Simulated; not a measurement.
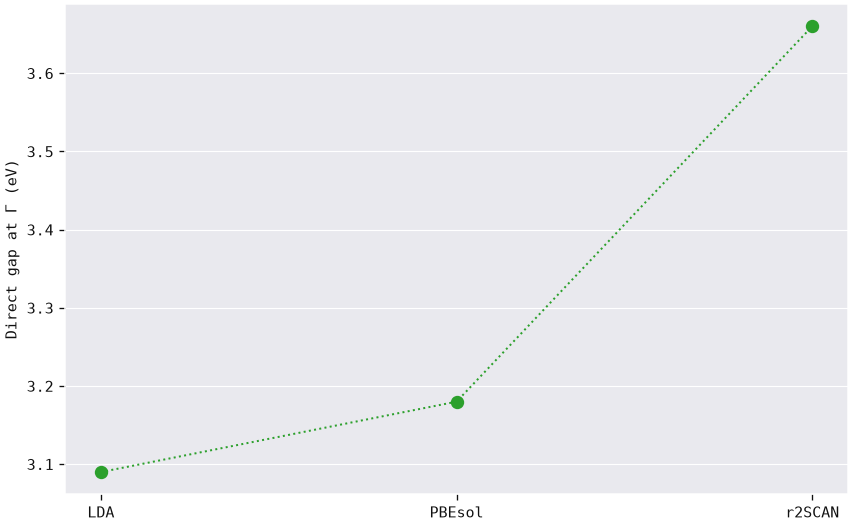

Direct gap at Γ, by several methods on one cell of zincblende SrO, space group F-43m (No. 216), 2 atoms in the primitive cell, in a cell relaxed beforehand; cubic a = 5.613 Å. All runs are without spin-orbit coupling and carry no moments. The cell is at −5 GPa in LDA. The smallest gap is indirect or lies off these points.

Question: How do the methods rank at Γ?

Answer: From low to high: LDA 3.09, PBEsol 3.18, r2SCAN 3.66 eV.

| method | program | Γ (eV) |
| --- | --- | --- |
| LDA | LAPW | 3.09 |
| PBEsol | LAPW | 3.18 |
| r2SCAN | LAPW | 3.66 |

Settings. LDA: all-electron LAPW, 11×11×11 k mesh, Fermi-Dirac smearing of 0.03 eV. PBEsol: all-electron LAPW, 11×11×11 k mesh, Fermi-Dirac smearing of 0.03 eV. r2SCAN: all-electron LAPW, 11×11×11 k mesh, Fermi-Dirac smearing of 0.03 eV.

LDA, GGA and most meta-GGA functionals understate gaps. The usual form of SrO is rocksalt. Over all k points computed the smallest gap is 2.28 eV in LDA, 2.38 eV in PBEsol and 2.87 eV in r2SCAN, from the valence top at a point off the named ones to the conduction bottom at Γ, and a mesh with an odd division can miss a smaller one.

Run times: 3 timed runs behind this (inputs of 2 atoms) took 20 to 23 s of wall time each, on one thread (processor not recorded). The program was a development build.
